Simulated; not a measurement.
For Cm in [Rn] 5f7 6d1 7s2, the spin moment of the 5f shell is fixed at a series of values. Method: scalar-relativistic Kohn-Sham, PBE, spin-polarised, spherical densities, point nucleus; computed with the in-house radial solver. Wanted, and plotted below: the energy and the exchange splitting.

The energy falls with the moment, to −7.06 eV at M = 7 μB, the largest moment run, in line with Hund's first rule (at fractional spins the functional's fractional-spin error adds to the fall). A fit E = −I M²/4 gives an exchange integral I of about 0.58 eV, and the exchange splitting grows nearly in proportion to M, to 4.04 eV (0.58 eV per μB).

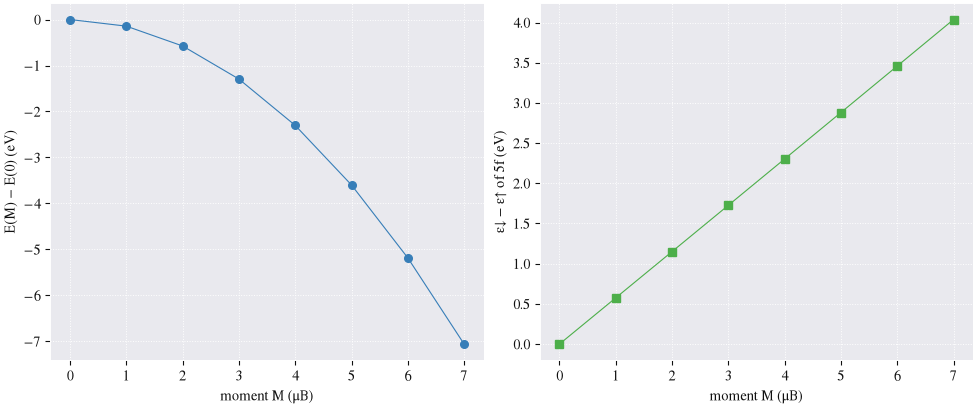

Time and hardware: 8 timed runs behind this needed 0.43 to 0.44 s of wall time each (median 0.44 s), on one thread (processor not recorded).
